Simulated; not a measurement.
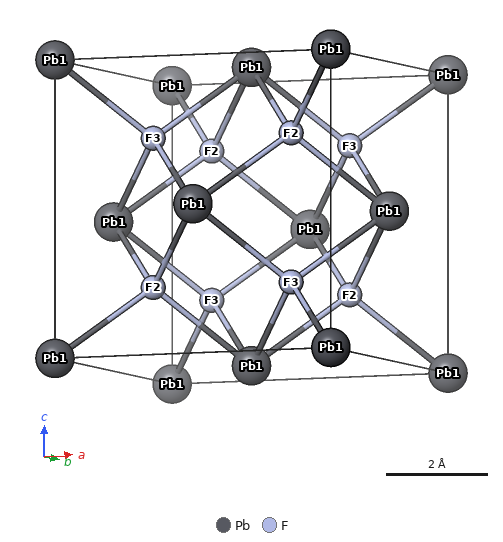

The structure (ball-and-stick view of the cell 4 times as large as that of the calculation, set on its symmetry axes, seen at an oblique angle; atoms are numbered from 1 in the order of the input). An atom can appear more than once, as a periodic image. Near neighbours in the periodic cell (some may lie outside the picture): Pb has 8 F at 2.58 Å; F has 4 Pb at 2.58 Å.

## PbF$_{2}$: single-point calculation

PbF$_{2}$ (Fm-3m, 3 atoms in the cell), computed with DFT PBEsol, scalar-relativistic, plane waves, PAW, no spin polarisation.

Figures and captions count atoms from 1; the log counts them from 0 in places.

## Input
```yaml
crystal:
  lattice:
    - [0.0, 2.9797152037, 2.9797152037]
    - [2.9797152037, 0.0, 2.9797152037]
    - [2.9797152037, 2.9797152037, 0.0]
  atoms:
    - { symbol: Pb, position: [0.0, 0.0, 0.0] }
    - { symbol: F, position: [0.25, 0.25, 0.25] }
    - { symbol: F, position: [0.75, 0.75, 0.75] }
basis:
  ecutwfc: 420
  ecutrho_ratio: 4
kpoints:
  mp_grid: { grid: [10, 10, 10] }
hamiltonian:
  xc: pbesol
scf:
  occupations: { method: gaussian, width: 0.05 }
output:
  forces: true
  stress: true
  eigenvalues: true
```

Run as:
```bash
dft run input.yaml --threads 8 --pin off --max-ram 15360MiB --backend cpu --events-out ev --progress --plain --runs-dir out
```

## Output
```
Engine: dft, aarch64-unknown-linux-gnu
Pseudopotentials: kind: paw
Pseudopotential: Pb, paw, valence charge 14, recommended cutoff 420 eV (normal), Pb.paw
Pseudopotential: F, paw, valence charge 7, recommended cutoff 420 eV (normal), F.paw
Functional definition: PBEsol
  exchange = pbesol_x
  correlation = pbesol_c
Crystal: 3 atoms, lattice volume = 52.912 Å³
Basis set: ecut = 420 eV, 1037 PW (Γ), exchange–correlation on 60×60×60 points (8 copies of the dense FFT grid, shifted against one another)
Bands: 18, of which v1, the nominal top of the filled ones, is band 14 counted from 1 (13 counted from 0)
Symmetry: 48 space group operations
Space group: Fm-3m (ITA 225), of the structure as read, at distance tolerance 3.8e-5 Å
k-points: 47 of 1000
Non-local potential: Pb, projectors of the file, l = 0: 2, l = 1: 2, l = 2: 2, l = 3: 2
Non-local potential: F, projectors of the file, l = 0: 2, l = 1: 2, l = 2: 1
PAW form: soft (Blöchl's): semilocal exchange-correlation on the pseudo side does not see the compensation charge
PAW frozen core: Pb, regenerated for the run's functional, and the local potential with it (the file was generated under x = pbe(κ = 0.804, μ = 0.2195149727645171), c = pbe(β = 0.06672455060314922))
PAW frozen core: F, regenerated for the run's functional, and the local potential with it (the file was generated under x = pbe(κ = 0.804, μ = 0.2195149727645171), c = pbe(β = 0.06672455060314922))
PAW one-centre angular grid: Pb, 590 points (default); XC on 64 Gauss nodes
PAW one-centre angular grid: F, 110 points (default); XC on 64 Gauss nodes
Initial density: superposition of atomic densities (neutral atoms: chi_scale 0, normalization atom), corrected by the library's trained network
Initial wavefunctions: pseudopotential atomic-orbital guess
Functional: x = pbesol(κ = 0.804, μ = 0.12345679012345678), c = pbesol(β = 0.046)
SCF iter   1: F=—  HF=-13357.246717 eV  |F-HF|=—  |Δ(HF+E_count)|=         —  Δρ=1.45e-2  dr2=7.66e-2  ethr=1.77e-3  ⟨swp⟩=6.0  Hψ=4284  notcnv=0
preconditioner: auto → none  [insulator: Δε(μ)=4.157 eV  Ē_g=16.851 eV  σ=0.050 eV  W_gap=1.00  n_scr=14 (ndim 8)  ℏωp=27.0 eV  f_vac=0.138  D(μ)=0.00/eV (n_scr^D=0)  ε∞_Penn≈3.6]
SCF iter   2: F=—  HF=-13357.235218 eV  |F-HF|=—  |Δ(HF+E_count)|=   1.15e-2  Δρ=9.93e-3  dr2=3.33e-2  ethr=2.74e-4  ⟨swp⟩=2.3  Hψ=2090  notcnv=0
SCF iter   3: F=—  HF=-13357.225929 eV  |F-HF|=—  |Δ(HF+E_count)|=   9.29e-3  Δρ=5.30e-4  dr2=1.06e-4  ethr=1.19e-4  ⟨swp⟩=2.0  Hψ=1465  notcnv=0
SCF iter   4: F=—  HF=-13357.225953 eV  |F-HF|=—  |Δ(HF+E_count)|=   2.42e-5  Δρ=1.56e-4  dr2=5.75e-6  ethr=3.77e-7  ⟨swp⟩=2.0  Hψ=1510  notcnv=0
SCF iter   5: F=—  HF=-13357.225944 eV  |F-HF|=—  |Δ(HF+E_count)|=   9.27e-6  Δρ=5.86e-5  dr2=2.00e-6  ethr=2.05e-8  ⟨swp⟩=2.0  Hψ=1410  notcnv=0
SCF iter   6: F=-13357.225943 eV  HF=-13357.225943 eV  |F-HF|=7.05e-8  |Δ(HF+E_count)|=   9.02e-7  Δρ=1.34e-5  dr2=8.77e-8  ethr=3.57e-10  ⟨swp⟩=4.1  Hψ=4236  notcnv=0
SCF 1 converged in 6 iterations: F = -13357.225943 eV  dr2 = 8.77e-8
  greatest PAW one-centre occupation: 0.984 electrons in one spin orbital (limit 2), on the Pb atom at site 0 (counted from 0), in its partial waves of l = 2
```

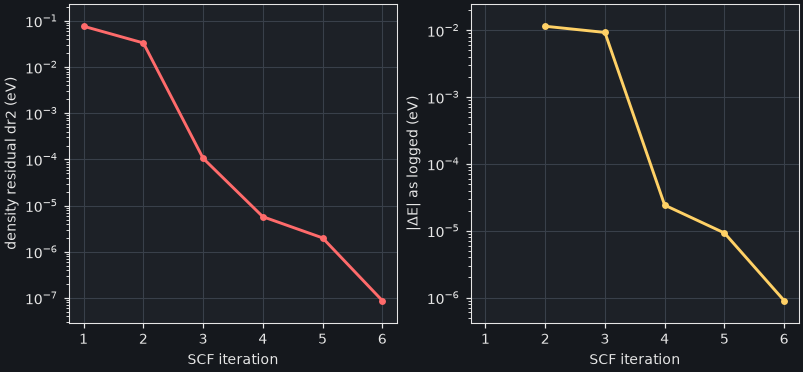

Convergence of the self-consistent field: density residual dr2 and size of the energy change against the SCF iteration. The residual falls at every step.

```
SCF converged after 6 iterations
Free energy (F): -13357.225943 eV
Harris-Foulkes:  -13357.225943 eV  (|F-HF|=7.05e-8)
Internal energy: -13357.225943 eV  (E = F + TS)
E sigma→0 (E₀):  -13357.225943 eV
Fermi energy:    6.781928 eV
--- Per-component energies (eV) ---
  E_band       = -131.229356
  E_kinetic    = 696.299262
  E_local      = -2269.735122  (includes V_loc(G=0)·N_el)
  E_nonlocal   = 499.725529
  E_hartree    = 868.467215
  E_xc         = -376.833986
  E_vxc        = -335.857014  (∫ρ·V_xc dr)
  E_paw        = -10637.977840  (= ΣΔE_a)
  E_vpaw       = -458.608070  (= ΣTr[D̂ρ^β])
  E_aug_tail   = 0.004053  (compensation charges beyond the density's cutoff)
  E_ewald      = -2137.322056
  E_core_change = 0.147002  (= ΣΔE_core)
  E_smearing   = -0.000000  (= −TS)
  E_closure    = -0.000000  (closes the sum)
  Σ components = -13357.225943   (vs F -13357.225943, Δ=0.00e0)
--- Forces (eV/Å), atoms counted from 1 ---
  atom   1  Pb    -0.00000000    -0.00000000    -0.00000000
  atom   2  F     -0.00000000    -0.00000000     0.00000000
  atom   3  F     -0.00000000    -0.00000000     0.00000000
  max |Σ_I F_I| component: 2.31e-17 eV/Å
--- Stress (GPa, compression-positive) ---
       -2.187278      -0.000000       0.000000
       -0.000000      -2.187278      -0.000000
        0.000000      -0.000000      -2.187278
  P = ⅓ Tr σ = -2.1873 GPa (-21.873 kbar)
--- Band table (eV; the first three rows and the last of 47) ---
  k-point 0: bands = ["-16.2227", "-15.6136", "-9.7296", "-9.7296", "-9.7296", "-9.6716", "-9.6716", "-0.0557", "2.2476", "2.2476", "2.2476", "2.7460", "2.7460", "2.7460", "11.2911", "11.2911", "11.2911", "15.1087"]
  k-point 1: bands = ["-16.2036", "-15.6309", "-9.7255", "-9.7255", "-9.7093", "-9.6717", "-9.6717", "-0.2197", "2.1548", "2.2282", "2.2282", "2.7296", "2.7296", "3.0156", "10.9220", "11.3723", "11.3723", "15.7224"]
  k-point 2: bands = ["-16.1509", "-15.6783", "-9.7171", "-9.7171", "-9.6697", "-9.6697", "-9.6573", "-0.5771", "2.0105", "2.1765", "2.1765", "2.6873", "2.6873", "3.5472", "10.3030", "11.5870", "11.5870", "16.8640"]
  k-point 46: bands = ["-15.9118", "-15.8792", "-9.6932", "-9.6602", "-9.6452", "-9.5995", "-9.5563", "-1.7120", "1.0220", "1.7564", "2.3517", "3.1091", "3.2217", "4.6153", "10.0790", "11.0856", "12.0323", "14.5422"]
```

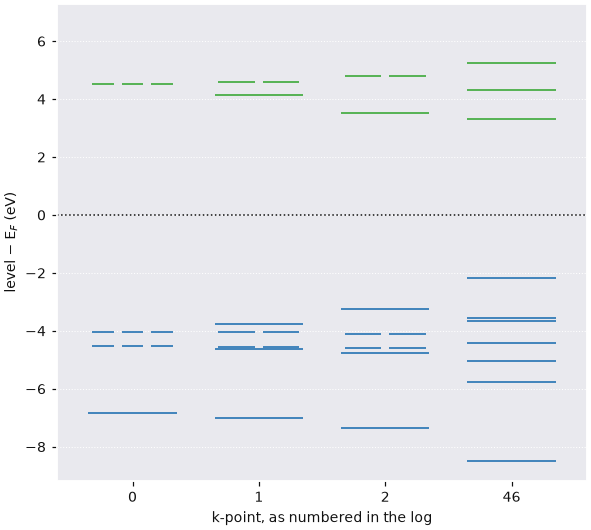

Kohn–Sham levels near the Fermi level (dotted) at the few k-points that the log prints; levels within 0.02 eV of each other stand side by side. Among these points the highest filled and lowest empty levels are 5.46 eV apart; the gap on the full mesh, 4.32 eV, has an edge at a point that isn't printed.

## Key numbers

| quantity | value |
| --- | --- |
| outcome | converged |
| space group (tolerance 0.01 Å) | Fm-3m (225) |
| electrons treated | 28 |
| free energy | −13357.2259 eV |
| Fermi energy | 6.782 eV |
| gap on the k-point mesh | 4.32 eV |
| pressure | −2.19 GPa |
| largest force (length of the vector) | under 0.001 eV/Å |
| hardware | 8 threads of Arm Neoverse V2, 24 GiB of memory available, shared host |
| peak memory | 0.38 GiB |

## Notes

Spin–orbit coupling is left out, which matters for Pb.

Run time: the PBEsol single point behind this (3 atoms in its input) took 0.48 s on 8 threads of Arm Neoverse V2. The machine was shared, so the time is rough. The program was a development build.
